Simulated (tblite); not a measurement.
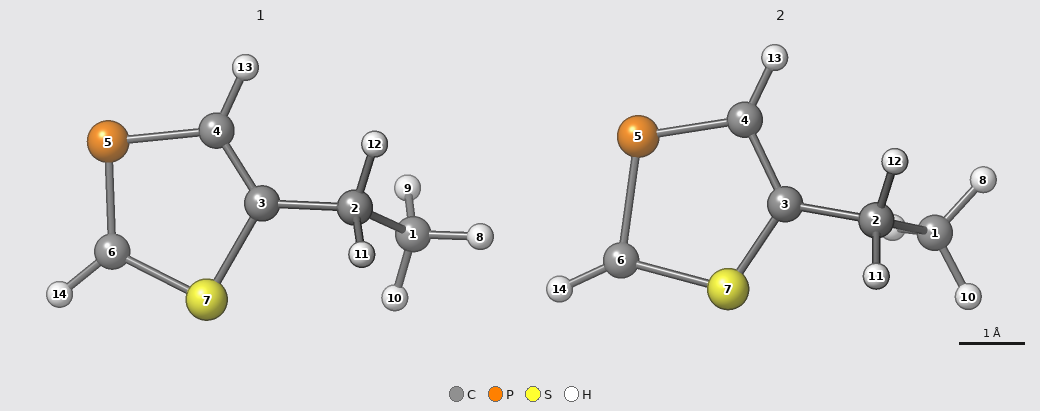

Two geometries of C5H7PS, drawn at one scale. One is the start of a relaxation, the other its converged end. The picture is a ball-and-stick view, seen from a free direction.

Theory: tblite, GFN2-xTB geometry optimisation, gas phase. 

Question: Which of the two is the end point?

Answer: Structure 1 is the relaxed one. After 112 geometry steps the energy has fallen by 50.4 kcal/mol. H8 moves most after the best rigid fit: 1.00 Å. By element the largest moves are H 1.00 Å, C 0.22 Å, P 0.18 Å, S 0.17 Å. Near-neighbour distances that change, for instance: P5–C6 1.934 → 1.703 Å, C3–S7 1.588 → 1.731 Å, C3–C4 1.475 → 1.355 Å, C6–S7 1.805 → 1.714 Å. Among the angles between lasting bonds that change: S7–C6–H14 141.6° → 116.4°, P5–C6–S7 97.4° → 118.5°, C3–S7–C6 109.9° → 95.1°. Among other motions, torsion angles change about C1–C2 by about 60°.
